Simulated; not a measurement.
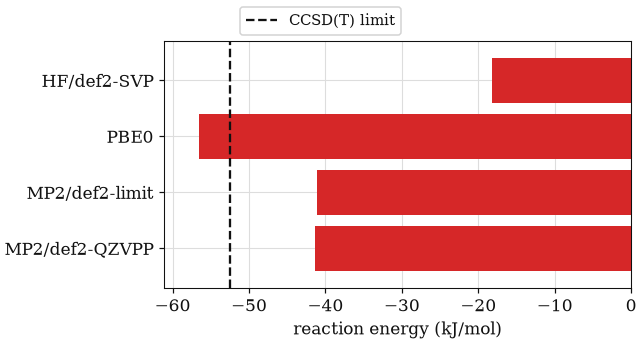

Electronic reaction energy of SiH₂Cl₂ (Cl[SiH2]Cl) + H ([H]) [doublet] → SiHCl₂ (Cl[SiH]Cl) [doublet] + H₂ ([H][H]) (SMILES in brackets) at several levels (functionals in def2-TZVPP unless a basis is named), isolated molecules at PBE0-D4 triple-zeta geometries, minima by their frequencies, no zero-point or thermal terms. The line is frozen-core CCSD(T) at the basis limit (MP2 extrapolated from triple and quadruple zeta, plus CCSD(T) less MP2 in a smaller set). The distance of HF/def2-SVP and MP2/def2-QZVPP to the limit includes basis error.

### Which level comes closest to the line (CCSD(T) limit), and which misses most?

Closest PBE0 (−56.6 kJ/mol), against −52.5 kJ/mol; farthest HF/def2-SVP (−18.2 kJ/mol).

### What do zero-point energy and temperature add?

Zero-point change 1.7 kJ/mol; at 298.15 K and 1 bar the CCSD(T) limit plus thermal terms gives an enthalpy of reaction of −48.6 and a free energy of −56.1 kJ/mol (harmonic PBE0-D4 modes, ideal gas).
